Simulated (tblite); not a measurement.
# C5H8Si: geometry relaxation

- system: C5H8Si
- method: GFN2-xTB geometry optimisation, gas phase (tblite 0.8.0)

It belongs to a series of runs on one base structure; here: constitutional isomer.

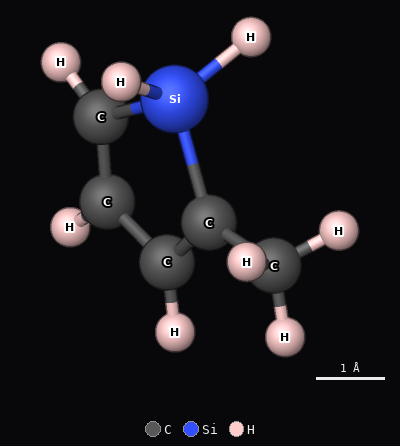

*The structure as given in the input (ball-and-stick view, seen at a tilt).*

Results in brief

```tsv
quantity	value
outcome	converged
total energy	−447.5395 eV
hardware	1 CPU thread, shared host
peak memory	0.18 GiB
```

The input
```
{"job": {"kind": "relax", "xc": "GFN2-xTB", "basis": "xTB"}, "charge": 0, "multiplicity": 1}
C      2.070700    -0.218400     0.050600
C      0.572600    -0.190100     0.027200
C     -0.269300    -1.225300     0.215800
C     -1.690200    -0.870100     0.132700
C     -1.954700     0.419100    -0.083200
Si    -0.379100     1.422200    -0.259100
H      2.455800     0.434500     0.839000
H      2.474200     0.126100    -0.903800
H      2.446000    -1.230300     0.234500
H      0.026300    -2.244900     0.400100
H     -2.456100    -1.636500     0.268000
H     -2.929700     0.875500    -0.177100
H     -0.179100     1.950000    -1.618900
H     -0.188000     2.387700     0.852100
```

The first line tells a small driver script what to run in tblite; the rest is the geometry in Å.

Command:
```bash
OMP_NUM_THREADS=1 python <driver script> task.json out
```

Output
```
step      E/eV     max force
  0    -447.45951    0.768
  1    -447.47684    0.599
  2    -447.49101    0.384
  3    -447.50789    0.291
  4    -447.51509    0.181
  5    -447.51907    0.151
  6    -447.52228    0.159
  7    -447.52575    0.176
  8    -447.52868    0.159
  9    -447.53058    0.104
 10    -447.53175    0.087
 11    -447.53278    0.110
 12    -447.53388    0.125
 13    -447.53484    0.111
 14    -447.53564    0.076
 15    -447.53637    0.069
 16    -447.53705    0.057
 17    -447.53760    0.058
 18    -447.53798    0.043
 19    -447.53826    0.040
 20    -447.53852    0.037
 21    -447.53877    0.041
 22    -447.53897    0.032
 23    -447.53910    0.029
 24    -447.53919    0.026
 25    -447.53927    0.020
 26    -447.53934    0.022
 27    -447.53939    0.017
 28    -447.53943    0.017
 29    -447.53946    0.014
 30    -447.53948    0.014
 31    -447.53950    0.009
```

Trajectory as extended XYZ (Å, eV, eV/Å), 16 of the 32 frames kept, from step=0 to step=31
```
14
Properties=species:S:1:pos:R:3:forces:R:3 step=0 energy=-447.45951
C     2.0707   -0.2184    0.0506   -0.0830  -0.4860   0.1130
C     0.5726   -0.1901    0.0272    0.4070  -0.1260   0.0850
C    -0.2693   -1.2253    0.2158   -0.0230   0.7380  -0.2110
C    -1.6902   -0.8701    0.1327   -0.0660  -0.3060   0.1590
C    -1.9547    0.4191   -0.0832   -0.3010   0.5530  -0.1590
Si   -0.3791    1.4222   -0.2591    0.0360  -0.0670   0.1750
H     2.4558    0.4345    0.8390   -0.1010  -0.0410  -0.1440
H     2.4742    0.1261   -0.9038   -0.0730   0.0230   0.1060
H     2.4460   -1.2303    0.2345   -0.0220   0.1130  -0.0230
H     0.0263   -2.2449    0.4001    0.0620  -0.0510   0.0170
H    -2.4561   -1.6365    0.2680    0.2690   0.1890  -0.0570
H    -2.9297    0.8755   -0.1771   -0.1040  -0.4370   0.0860
H    -0.1791    1.9500   -1.6189    0.0070   0.0500   0.2070
H    -0.1880    2.3877    0.8521   -0.0070  -0.1500  -0.3530
14
Properties=species:S:1:pos:R:3:forces:R:3 step=2 energy=-447.49101
C     2.0694   -0.2321    0.0536    0.1430   0.0610  -0.0300
C     0.5860   -0.1900    0.0294   -0.1120   0.0960   0.0220
C    -0.2708   -1.2086    0.2102    0.0780  -0.0850  -0.0070
C    -1.6917   -0.8674    0.1359    0.0880   0.2910  -0.0060
C    -1.9605    0.4278   -0.0869    0.0010  -0.0140  -0.0240
Si   -0.3777    1.4189   -0.2537    0.0330  -0.1170  -0.0170
H     2.4520    0.4324    0.8336   -0.0540  -0.0710  -0.0770
H     2.4712    0.1263   -0.8992   -0.0580  -0.0470   0.1090
H     2.4464   -1.2294    0.2343    0.1000  -0.2610   0.0460
H     0.0274   -2.2421    0.3998   -0.0580   0.3230  -0.0650
H    -2.4481   -1.6320    0.2663    0.1030   0.0250  -0.0140
H    -2.9374    0.8611   -0.1743   -0.2970  -0.2390   0.0460
H    -0.1788    1.9519   -1.6110    0.0130   0.0450   0.1800
H    -0.1880    2.3828    0.8398    0.0220  -0.0080  -0.1630
14
Properties=species:S:1:pos:R:3:forces:R:3 step=4 energy=-447.51509
C     2.0749   -0.2445    0.0554    0.0270   0.0290  -0.0020
C     0.5942   -0.1841    0.0328   -0.1690  -0.0340  -0.0090
C    -0.2695   -1.1958    0.2044    0.0250   0.0060   0.0530
C    -1.6868   -0.8500    0.1387    0.0790  -0.0780  -0.0380
C    -1.9678    0.4370   -0.0921   -0.0850   0.0260   0.0130
Si   -0.3752    1.4094   -0.2508   -0.0770   0.0580  -0.1250
H     2.4462    0.4268    0.8255    0.0960  -0.0030   0.1280
H     2.4658    0.1236   -0.8901    0.0760  -0.0520  -0.1080
H     2.4527   -1.2443    0.2367    0.0410  -0.1450   0.0230
H     0.0254   -2.2207    0.3955   -0.0060   0.0430  -0.0300
H    -2.4331   -1.6251    0.2639    0.0520   0.0320   0.0110
H    -2.9639    0.8311   -0.1685   -0.1500  -0.1000   0.0180
H    -0.1773    1.9571   -1.5921    0.0400   0.0720  -0.0040
H    -0.1862    2.3790    0.8184    0.0510   0.1470   0.0680
14
Properties=species:S:1:pos:R:3:forces:R:3 step=6 energy=-447.52228
C     2.0776   -0.2488    0.0564    0.0140  -0.0260   0.0160
C     0.5927   -0.1814    0.0331    0.0460   0.0080  -0.0210
C    -0.2696   -1.1918    0.2054    0.0210   0.0960   0.0110
C    -1.6819   -0.8460    0.1373   -0.0630  -0.0040  -0.0340
C    -1.9754    0.4400   -0.0930   -0.0480  -0.0530   0.0180
Si   -0.3795    1.4103   -0.2552   -0.0990   0.1160   0.0450
H     2.4496    0.4237    0.8294    0.0740  -0.0750   0.0440
H     2.4682    0.1191   -0.8924    0.0570  -0.0850  -0.0150
H     2.4564   -1.2560    0.2386   -0.0610   0.0790  -0.0150
H     0.0248   -2.2118    0.3925    0.0350  -0.1290   0.0130
H    -2.4247   -1.6212    0.2637   -0.0130  -0.0320   0.0200
H    -2.9822    0.8138   -0.1652   -0.0380  -0.0690   0.0100
H    -0.1741    1.9639   -1.5865    0.0450   0.0950  -0.1120
H    -0.1826    2.3858    0.8138    0.0290   0.0800   0.0180
14
Properties=species:S:1:pos:R:3:forces:R:3 step=8 energy=-447.52868
C     2.0812   -0.2517    0.0578   -0.0150   0.0010  -0.0010
C     0.5929   -0.1758    0.0312    0.0480   0.0530   0.0020
C    -0.2684   -1.1871    0.2085    0.0560   0.0660  -0.0520
C    -1.6807   -0.8449    0.1334   -0.0440   0.0420   0.0230
C    -1.9860    0.4400   -0.0925    0.0380  -0.0550   0.0010
Si   -0.3907    1.4197   -0.2576   -0.0110   0.0450   0.0720
H     2.4591    0.4150    0.8371    0.0310  -0.1040  -0.0640
H     2.4753    0.1080   -0.8960    0.0280  -0.0700   0.0920
H     2.4555   -1.2625    0.2395   -0.1070   0.1160  -0.0180
H     0.0261   -2.2110    0.3903    0.0180  -0.0330   0.0150
H    -2.4190   -1.6208    0.2653   -0.0600  -0.0880   0.0120
H    -3.0014    0.7939   -0.1618    0.0240  -0.0280   0.0010
H    -0.1679    1.9772   -1.5900    0.0050   0.0510  -0.0310
H    -0.1770    2.3993    0.8125   -0.0100   0.0030  -0.0520
14
Properties=species:S:1:pos:R:3:forces:R:3 step=10 energy=-447.53175
C     2.0815   -0.2520    0.0581   -0.0390   0.0210  -0.0080
C     0.5944   -0.1696    0.0303   -0.0560   0.0310   0.0130
C    -0.2655   -1.1832    0.2076    0.0080   0.0080  -0.0410
C    -1.6815   -0.8452    0.1333    0.0220  -0.0270   0.0390
C    -1.9896    0.4385   -0.0922    0.0400  -0.0240  -0.0020
Si   -0.3964    1.4266   -0.2564    0.0310  -0.0210  -0.0250
H     2.4661    0.4059    0.8382    0.0360  -0.0220  -0.0230
H     2.4809    0.0992   -0.8938    0.0380  -0.0080   0.0260
H     2.4492   -1.2609    0.2393   -0.0810  -0.0310   0.0080
H     0.0276   -2.2111    0.3898    0.0120   0.0790  -0.0060
H    -2.4190   -1.6248    0.2667   -0.0010  -0.0290  -0.0010
H    -3.0085    0.7834   -0.1602    0.0390   0.0020  -0.0040
H    -0.1649    1.9862   -1.5928   -0.0260   0.0090   0.0580
H    -0.1749    2.4068    0.8099   -0.0230   0.0120  -0.0340
14
Properties=species:S:1:pos:R:3:forces:R:3 step=12 energy=-447.53388
C     2.0785   -0.2517    0.0580    0.0040  -0.0100   0.0020
C     0.5931   -0.1627    0.0306   -0.0450  -0.0200  -0.0010
C    -0.2637   -1.1796    0.2037   -0.0260   0.0050   0.0120
C    -1.6811   -0.8473    0.1362    0.0190  -0.0360  -0.0050
C    -1.9892    0.4357   -0.0923    0.0010  -0.0050   0.0050
Si   -0.3980    1.4296   -0.2567   -0.0090  -0.0210  -0.0380
H     2.4734    0.3980    0.8369    0.0250   0.0420   0.0350
H     2.4875    0.0928   -0.8901    0.0240   0.0270  -0.0460
H     2.4378   -1.2615    0.2396   -0.0650  -0.1060   0.0170
H     0.0300   -2.2056    0.3892    0.0410   0.0480  -0.0130
H    -2.4188   -1.6298    0.2675    0.0500   0.0200   0.0000
H    -3.0096    0.7764   -0.1594    0.0380   0.0230  -0.0040
H    -0.1650    1.9930   -1.5904   -0.0300   0.0050   0.0400
H    -0.1756    2.4122    0.8049   -0.0270   0.0270  -0.0040
14
Properties=species:S:1:pos:R:3:forces:R:3 step=14 energy=-447.53564
C     2.0765   -0.2526    0.0582    0.0460  -0.0350   0.0100
C     0.5909   -0.1568    0.0306    0.0470  -0.0210  -0.0170
C    -0.2633   -1.1758    0.2011    0.0100   0.0090   0.0420
C    -1.6799   -0.8500    0.1381   -0.0020   0.0150  -0.0400
C    -1.9888    0.4324   -0.0920   -0.0150   0.0110   0.0040
Si   -0.4007    1.4314   -0.2584   -0.0320   0.0060   0.0200
H     2.4815    0.3926    0.8374   -0.0180   0.0190   0.0170
H     2.4948    0.0879   -0.8889   -0.0200   0.0070  -0.0200
H     2.4225   -1.2685    0.2409   -0.0520  -0.0550   0.0060
H     0.0353   -2.1978    0.3877    0.0600  -0.0300  -0.0060
H    -2.4154   -1.6336    0.2685    0.0340   0.0060   0.0090
H    -3.0091    0.7708   -0.1587    0.0050   0.0400  -0.0050
H    -0.1670    2.0003   -1.5860   -0.0280   0.0150  -0.0220
H    -0.1781    2.4191    0.7994   -0.0360   0.0130   0.0010
14
Properties=species:S:1:pos:R:3:forces:R:3 step=17 energy=-447.53760
C     2.0790   -0.2570    0.0591   -0.0160  -0.0090  -0.0010
C     0.5931   -0.1524    0.0287    0.0170   0.0250   0.0000
C    -0.2600   -1.1720    0.2032    0.0430  -0.0040  -0.0040
C    -1.6775   -0.8512    0.1360    0.0230   0.0220   0.0040
C    -1.9895    0.4308   -0.0915    0.0030   0.0090  -0.0050
Si   -0.4054    1.4339   -0.2583    0.0280   0.0140   0.0080
H     2.4870    0.3882    0.8393   -0.0270  -0.0490  -0.0160
H     2.4995    0.0829   -0.8890   -0.0210  -0.0420   0.0310
H     2.4010   -1.2819    0.2429    0.0200   0.0290  -0.0060
H     0.0479   -2.1928    0.3856    0.0180  -0.0150   0.0040
H    -2.4082   -1.6373    0.2704    0.0040  -0.0090  -0.0010
H    -3.0081    0.7715   -0.1590   -0.0260   0.0260  -0.0040
H    -0.1734    2.0091   -1.5839   -0.0310   0.0010  -0.0220
H    -0.1860    2.4278    0.7943   -0.0350   0.0020   0.0120
14
Properties=species:S:1:pos:R:3:forces:R:3 step=19 energy=-447.53826
C     2.0790   -0.2593    0.0595   -0.0240   0.0000  -0.0020
C     0.5950   -0.1499    0.0281   -0.0320   0.0060   0.0110
C    -0.2564   -1.1708    0.2040   -0.0110  -0.0010  -0.0200
C    -1.6753   -0.8507    0.1353    0.0140  -0.0010   0.0200
C    -1.9897    0.4312   -0.0916    0.0110   0.0050  -0.0040
Si   -0.4055    1.4356   -0.2578    0.0140   0.0060  -0.0200
H     2.4870    0.3839    0.8393    0.0020  -0.0250   0.0140
H     2.4996    0.0786   -0.8876    0.0080  -0.0280  -0.0070
H     2.3950   -1.2849    0.2432    0.0400   0.0020   0.0000
H     0.0539   -2.1924    0.3851   -0.0010   0.0260   0.0010
H    -2.4051   -1.6387    0.2710    0.0220   0.0150  -0.0090
H    -3.0089    0.7740   -0.1594    0.0120  -0.0030   0.0000
H    -0.1780    2.0120   -1.5850   -0.0280  -0.0080  -0.0030
H    -0.1914    2.4309    0.7938   -0.0270   0.0070   0.0190
14
Properties=species:S:1:pos:R:3:forces:R:3 step=21 energy=-447.53877
C     2.0775   -0.2614    0.0596    0.0130  -0.0070   0.0010
C     0.5949   -0.1470    0.0283   -0.0100  -0.0130   0.0030
C    -0.2542   -1.1695    0.2030   -0.0350   0.0110  -0.0070
C    -1.6728   -0.8497    0.1362   -0.0150   0.0000   0.0040
C    -1.9891    0.4317   -0.0919    0.0120   0.0060   0.0000
Si   -0.4049    1.4379   -0.2584   -0.0190   0.0060  -0.0050
H     2.4873    0.3781    0.8403    0.0160   0.0050   0.0260
H     2.5005    0.0727   -0.8868    0.0160  -0.0030  -0.0270
H     2.3928   -1.2871    0.2434    0.0230  -0.0180   0.0030
H     0.0587   -2.1902    0.3848   -0.0080   0.0260  -0.0030
H    -2.4011   -1.6391    0.2709    0.0090   0.0120  -0.0040
H    -3.0089    0.7750   -0.1596    0.0360  -0.0190   0.0030
H    -0.1837    2.0142   -1.5863   -0.0180  -0.0060  -0.0060
H    -0.1977    2.4341    0.7944   -0.0200   0.0000   0.0100
14
Properties=species:S:1:pos:R:3:forces:R:3 step=23 energy=-447.53910
C     2.0774   -0.2634    0.0599    0.0280  -0.0060   0.0020
C     0.5946   -0.1456    0.0285    0.0240   0.0000  -0.0070
C    -0.2544   -1.1680    0.2020   -0.0030   0.0140   0.0060
C    -1.6719   -0.8487    0.1369   -0.0160   0.0030  -0.0110
C    -1.9879    0.4324   -0.0922    0.0050   0.0030   0.0030
Si   -0.4054    1.4397   -0.2590   -0.0080   0.0030   0.0110
H     2.4884    0.3741    0.8423    0.0130   0.0050   0.0030
H     2.5019    0.0683   -0.8875    0.0080   0.0040  -0.0030
H     2.3928   -1.2897    0.2437    0.0030  -0.0080   0.0010
H     0.0615   -2.1871    0.3843   -0.0150   0.0030  -0.0020
H    -2.3980   -1.6388    0.2706   -0.0220  -0.0050   0.0030
H    -3.0072    0.7748   -0.1596    0.0090  -0.0080   0.0020
H    -0.1889    2.0154   -1.5876   -0.0110  -0.0030  -0.0090
H    -0.2036    2.4361    0.7954   -0.0150  -0.0070   0.0000
14
Properties=species:S:1:pos:R:3:forces:R:3 step=25 energy=-447.53927
C     2.0791   -0.2645    0.0601    0.0070   0.0010   0.0000
C     0.5956   -0.1452    0.0282    0.0130   0.0090  -0.0050
C    -0.2548   -1.1666    0.2020    0.0170   0.0040   0.0040
C    -1.6723   -0.8482    0.1366    0.0050  -0.0030  -0.0050
C    -1.9870    0.4329   -0.0921   -0.0050  -0.0040   0.0030
Si   -0.4058    1.4405   -0.2588    0.0150  -0.0050   0.0000
H     2.4896    0.3730    0.8434    0.0120  -0.0030  -0.0120
H     2.5030    0.0669   -0.8881    0.0090   0.0020   0.0130
H     2.3935   -1.2912    0.2439   -0.0010   0.0020   0.0000
H     0.0614   -2.1855    0.3841   -0.0150  -0.0050   0.0000
H    -2.3981   -1.6387    0.2706   -0.0200   0.0010   0.0010
H    -3.0058    0.7743   -0.1595   -0.0180   0.0070  -0.0010
H    -0.1919    2.0154   -1.5886   -0.0090  -0.0030   0.0000
H    -0.2071    2.4365    0.7961   -0.0110  -0.0020   0.0020
14
Properties=species:S:1:pos:R:3:forces:R:3 step=27 energy=-447.53939
C     2.0809   -0.2653    0.0603   -0.0080   0.0040  -0.0010
C     0.5973   -0.1443    0.0277   -0.0080  -0.0010   0.0030
C    -0.2541   -1.1651    0.2022    0.0050  -0.0080  -0.0020
C    -1.6725   -0.8482    0.1360    0.0110  -0.0020   0.0030
C    -1.9868    0.4331   -0.0918   -0.0090  -0.0020  -0.0010
Si   -0.4053    1.4409   -0.2587    0.0070  -0.0080  -0.0070
H     2.4917    0.3718    0.8435    0.0140  -0.0020  -0.0090
H     2.5048    0.0657   -0.8878    0.0140   0.0020   0.0080
H     2.3938   -1.2925    0.2441    0.0000   0.0020   0.0000
H     0.0605   -2.1845    0.3839   -0.0050  -0.0060   0.0020
H    -2.3994   -1.6385    0.2706    0.0050   0.0140  -0.0040
H    -3.0057    0.7744   -0.1595   -0.0140   0.0080  -0.0010
H    -0.1951    2.0153   -1.5895   -0.0060  -0.0030   0.0050
H    -0.2108    2.4367    0.7969   -0.0050   0.0010   0.0030
14
Properties=species:S:1:pos:R:3:forces:R:3 step=29 energy=-447.53946
C     2.0815   -0.2656    0.0603   -0.0010   0.0010  -0.0010
C     0.5980   -0.1438    0.0276   -0.0060  -0.0080   0.0050
C    -0.2535   -1.1646    0.2021   -0.0080  -0.0080  -0.0030
C    -1.6720   -0.8481    0.1359   -0.0010   0.0080   0.0030
C    -1.9871    0.4331   -0.0918   -0.0030   0.0060  -0.0030
Si   -0.4048    1.4407   -0.2589   -0.0120  -0.0020   0.0010
H     2.4938    0.3709    0.8430    0.0090   0.0020  -0.0010
H     2.5067    0.0651   -0.8871    0.0100   0.0020  -0.0010
H     2.3938   -1.2930    0.2442   -0.0020   0.0010   0.0000
H     0.0598   -2.1842    0.3839    0.0030  -0.0070   0.0020
H    -2.3998   -1.6376    0.2705    0.0110   0.0080  -0.0030
H    -3.0064    0.7748   -0.1595    0.0020   0.0000   0.0010
H    -0.1974    2.0152   -1.5898   -0.0020  -0.0010   0.0020
H    -0.2134    2.4369    0.7973   -0.0020  -0.0030  -0.0020
14
Properties=species:S:1:pos:R:3:forces:R:3 step=31 energy=-447.53950
C     2.0818   -0.2657    0.0603    0.0040   0.0000   0.0000
C     0.5981   -0.1441    0.0278    0.0020  -0.0020   0.0010
C    -0.2536   -1.1649    0.2020   -0.0030  -0.0010   0.0000
C    -1.6718   -0.8475    0.1360   -0.0040   0.0060   0.0000
C    -1.9874    0.4335   -0.0919    0.0020   0.0040  -0.0020
Si   -0.4051    1.4404   -0.2589   -0.0070   0.0030   0.0040
H     2.4954    0.3706    0.8427    0.0010   0.0010   0.0010
H     2.5083    0.0650   -0.8867    0.0010   0.0000  -0.0020
H     2.3938   -1.2932    0.2443   -0.0010   0.0010  -0.0010
H     0.0595   -2.1846    0.3841    0.0010  -0.0040   0.0010
H    -2.3995   -1.6367    0.2702    0.0020  -0.0030   0.0000
H    -3.0068    0.7751   -0.1595    0.0040  -0.0010   0.0010
H    -0.1986    2.0149   -1.5898    0.0000   0.0000   0.0000
H    -0.2147    2.4367    0.7974    0.0000  -0.0030  -0.0030
```

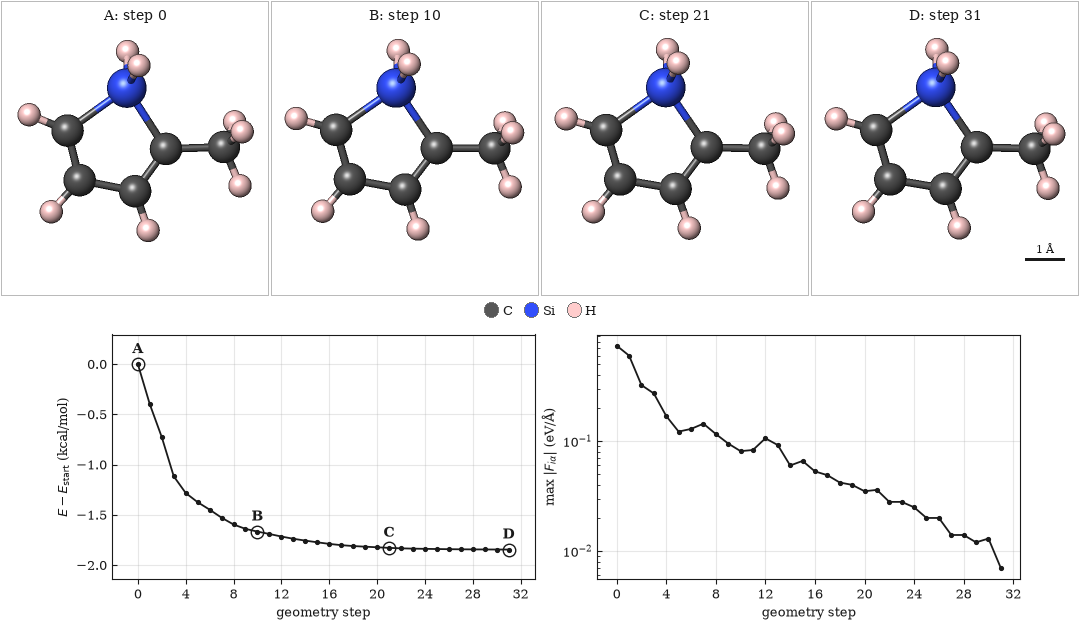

*Frames of the relaxation (ball-and-stick view, seen at a tilt) above the curves, on which the letters mark them (steps are counted from 0).*

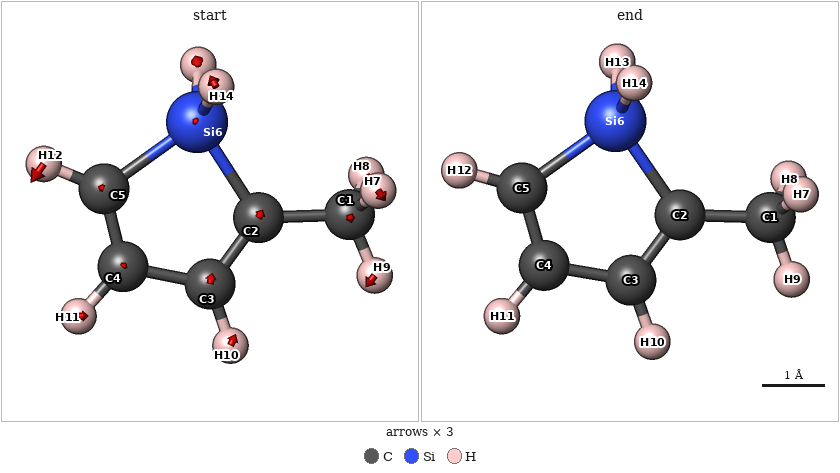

*Before (left) and after (right) the relaxation, at one scale (ball-and-stick view, seen at a tilt). The red arrows give the displacements, magnified 3 times.*

After 31 geometry steps the energy has fallen by 1.84 kcal/mol. The largest force component goes from 0.74 to 0.007 eV/Å. The atom that moves furthest after the best rigid fit is H12 (0.13 Å). By element the largest moves are H 0.13 Å, C 0.06 Å, Si 0.03 Å. Distances before and after: Si6–H14 1.484 → 1.464 Å, C3–C4 1.467 → 1.455 Å, C4–H11 1.092 → 1.082 Å, C1–C2 1.499 → 1.489 Å. Among the angles that change: Si6–C5–H12 121.6° → 128.3°, C1–C2–Si6 121.4° → 126.8°, C4–C5–H12 127.0° → 122.5°. (Atoms are counted from 1 in the order of the input.)

The GFN2-xTB geometry optimisation behind this (14 atoms in its input) needed 0.29 s on one thread of Arm Neoverse N1. The machine was shared with other jobs.
